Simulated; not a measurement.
# One crystal, many levels of theory: GaN (honeycomb multilayer), part 2 of 2

Wanted: a ladder of band gaps for GaN (honeycomb multilayer), from density functionals to G0W0.

Density functionals, hybrids and G0W0, plane waves, PAW. Known limits of the many-body steps: finite bands, screening cutoff and k mesh; no spin-orbit coupling in G0W0; d shells not analysed; screening cutoff under 40 eV in some runs.

So far. Step 3 (PBE+SOC on the 6×6×1 mesh): Over mesh and listed points the gap is 1.897 eV, from k = (0.133, 0.133, 0.000) to k = Γ. The least direct gap found is 2.330 eV, at k = Γ. On the 6×6×1 mesh alone the same run gives 1.913 eV, so that mesh misses an edge of PBE+SOC: 1.913 − 1.897 = +0.016 eV. PBE+SOC against PBE: 1.897 − 1.898 = −0.001 eV, with the same mesh, set of files (read in its fully relativistic form for the spin-orbit run) and cutoff, and both edges at the same k points.

## 5. G0W0@PBE, 6×6×1 mesh, 364 empty bands, screening to 65 eV, PAW set soft_1 files

G0W0 replaces the xc potential by a self-energy built once from the orbitals of the start. Levels are corrected in the window of bands that the input names, at points of the mesh.

This step: G0W0 on PBE, plane waves, PAW; PAW set soft_1.

Contents of input.yaml:

```yaml
crystal:
  lattice:
    - [3.2778388003, 0.0, 0.0]
    - [-1.6389194002, 2.8386916706, 0.0]
    - [0.0, 0.0, 32.9]
  atoms:
    - { symbol: Ga, position: [0.3333333333, 0.6666666667, 0.4276358944] }
    - { symbol: "N", position: [0.6666666667, 0.3333333333, 0.4261069584] }
    - { symbol: Ga, position: [0.6666666667, 0.3333333333, 0.5] }
    - { symbol: "N", position: [0.3333333333, 0.6666666667, 0.5] }
    - { symbol: Ga, position: [0.3333333333, 0.6666666667, 0.5723641056] }
    - { symbol: "N", position: [0.6666666667, 0.3333333333, 0.5738930416] }
  periodic: [true, true, false]
kpoints:
  mp_grid: { grid: [6, 6, 1] }
hamiltonian:
  xc: pbe
  pseudopotentials: { kind: paw, paw: { folder: soft_1 } }
scf:
  occupations: { method: fixed }
  convergence: { dr2_threshold: 1.0e-10 }
gw:
  n_empty_bands: 364
  ecut_chi: 65.0
  qp_bands: [v2, c2]
  qp_kpoints: band_edges
  screening: { model: contour_deformation }
```

Started as:

```sh
> dft run input.yaml --threads 4 --pin off --max-ram 17510MiB --backend cpu --events-out ev --progress --plain --runs-dir out
```

Numbers of over 12 decimals in the logs are rounded to 6 here.

Output:

```text
[...]
Crystal: 6 atoms, lattice volume = 306.127 Å³
Basis set: ecut = 420 eV, 6085 PW (Γ)
Bands: 33, of which v1, the nominal top of the filled ones, is band 27 counted from 1 (26 counted from 0)
Symmetry: 12 space group operations
[...]
k-points: 7 of 36 (time reversal used)
[...]
1    29     -1.4191    -8.7027    -2.9870   -12.6765  0.7978    -0.4075    -0.4322  root
[...]
6    26     -6.4637   -20.8003     3.5022   -16.5971  0.7363    -7.1800    -7.1648  root
     6    27     -5.3247   -21.8515     3.2943   -18.0299  0.7487    -5.8579    -5.8520  root
     6    28      0.1149    -6.4006    -3.8576   -11.0637  0.7956     0.9361     0.9203  root
     6    29      0.8730    -7.5584    -3.9542   -12.5251  0.7687     1.9158     1.8855  root
[key lines of the parts left out:]
SCF converged after 14 iterations
Free energy (F): -12502.086378 eV
Fermi energy:    -5.262918 eV
```

The job ended after 2.4 min (4 threads of Arm Neoverse V2, shared host; peak memory 3.4 GiB).

This step gave:

- bands summed: 391
- plane waves in the screening matrix: 367
- G0W0 gap over the corrected points: 3.265 eV
- k of the valence top: 0.1667, 0.1667, 0
- k of the conduction bottom: 0, 0, 0
- starting gap on the mesh: 1.913 eV
- Z at the valence top: 0.7520
- Z at the conduction bottom: 0.8030
- least direct G0W0 gap over the corrected points: 3.781 eV

Over all 7 irreducible mesh points the G0W0 gap is 3.265 eV, from k = (0.167, 0.167, 0.000) to k = Γ. The PBE gap of this run on the mesh is 1.913 eV. The two states that bound the G0W0 gap lie that far apart at the start, so the correction of the gap is 3.265 − 1.913 = +1.352 eV.

## 6. The ladder

Each gap is the least one over the points named; times are wall times on shared hosts, not benchmarks. A G0W0 time includes the run's own self-consistent start. Runs with listed points see these and the mesh alone, so an edge that moves elsewhere is missed. Rows marked * are further runs, not shown as steps, whose inputs differ from the G0W0 step on the same start in the columns given; solver thresholds can differ too.

```
    level   mesh       files, cutoff  bands summed, screening                         points  gap (eV)            valence top  conduction bottom  least direct gap (eV)     time
      PBE  6×6×1  soft_1 PAW, 420 eV                        -                  mesh and path     1.898  (0.133, 0.133, 0.000)                  Γ                  2.333    5.2 s
  PBE+SOC  6×6×1  soft_1 PAW, 420 eV                        -         mesh and listed points     1.897  (0.133, 0.133, 0.000)                  Γ                  2.330     25 s
    HSE06  6×6×1  soft_1 PAW, 420 eV                        -         mesh and listed points     3.129  (0.133, 0.133, 0.000)                  Γ                  3.566     63 s
G0W0@PBE*  6×6×1  soft_1 PAW, 420 eV               177, 36 eV  all 7 irreducible mesh points     3.139  (0.167, 0.167, 0.000)                  Γ                  3.664     33 s
 G0W0@PBE  6×6×1  soft_1 PAW, 420 eV               391, 65 eV  all 7 irreducible mesh points     3.265  (0.167, 0.167, 0.000)                  Γ                  3.781  2.4 min
```

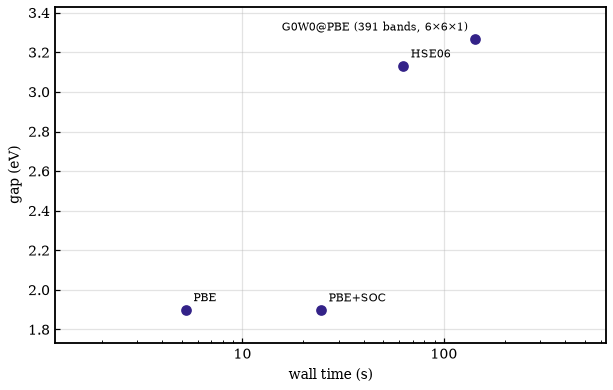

Gap against wall time for the runs shown as steps.

## 7. Outcome

* PBE, over mesh and path: 1.898 eV
* PBE+SOC, over mesh and listed points: 1.897 eV
* HSE06, over mesh and listed points: 3.129 eV
* G0W0@PBE (391 bands, 6×6×1), over all 7 irreducible mesh points: 3.265 eV
* known limits: finite bands, screening cutoff and k mesh; no spin-orbit coupling in G0W0; d shells not analysed; screening cutoff under 40 eV in some runs

**Reading.** The rows run from 1.897 eV (PBE+SOC) to 3.265 eV (G0W0@PBE (391 bands, 6×6×1)). They differ in bands and screening cutoff of G0W0 and the points over which the gap was sought as well as in level, so only pairs that share these are like for like. PBE+SOC against PBE: 1.897 − 1.898 = −0.001 eV, with the same mesh, set of files (read in its fully relativistic form for the spin-orbit run) and cutoff, and both edges at the same k points. The spin-orbit run sees mesh and listed points alone, so its gap is an upper bound: the coupling can move an edge off these points, the more so as this crystal has no centre of inversion, and the change over the zone, its sign included where it is small, is not known. HSE06 against PBE: 3.129 − 1.898 = +1.231 eV, with the same mesh, files and cutoff, and both edges at the same k points. G0W0@PBE (391 bands, 6×6×1) moves the gap of its own start on the mesh by 3.265 − 1.913 = +1.352 eV, between the same two levels. Over mesh and path, PBE puts the valence top at k = (0.133, 0.133, 0.000), where no G0W0 correction was computed. The G0W0 gap over the whole zone is therefore not known from this run; at its settings it can only be equal to or under the 3.265 eV found, and no correction is carried over from another point. For the start itself the gap is 1.898 eV over mesh and path and 1.913 eV on the mesh of the G0W0 run. What spin-orbit coupling does to the G0W0 levels was not computed, so no sum with the G0W0 gap is formed. For G0W0@PBE: from 177 bands and 36 eV to 391 bands and 65 eV the gap moves by 3.265 − 3.139 = +0.126 eV; bands and screening cutoff rise together, so their parts are not told apart. Two runs can't test a law of convergence, so the limit is not known. The G0W0 runs are scalar-relativistic. One-shot GW is known to converge slowly in bands for compounds with shallow d shells. The cell holds Ga; the filling of the d shell and its place against the gap were not analysed here. No pair of G0W0 runs that differ in the mesh alone is shown (6×6×1 is a supercell whose nearest images lie 20 Å apart), so the error from the mesh is not known here. G0W0 is shown with one set of atomic data (soft_1 PAW), so the error from the files is not known here. A screening cutoff under 40 eV is crude: G0W0@PBE with 177 bands at 36 eV.

[Paths, hosts, dates, memory and timing lines, banners, echoed tables and standing remarks are left out of the program output.]

[Logs are printed without paths, hosts, clocks, repeated set-up lines and the standing remarks that a program may print on its own settings, such as how far it seeks lower states.]

[Runs of the session that timed out or met a known fault of the program may be left out.]

[Cells called generated may have been cut or substituted from an entry of the Crystallography Open Database or the Materials Project.]

[Hosts, paths, dates, database ids (printed as entryN), source tags and the programs' standing remarks are cut or masked in the printed files.]
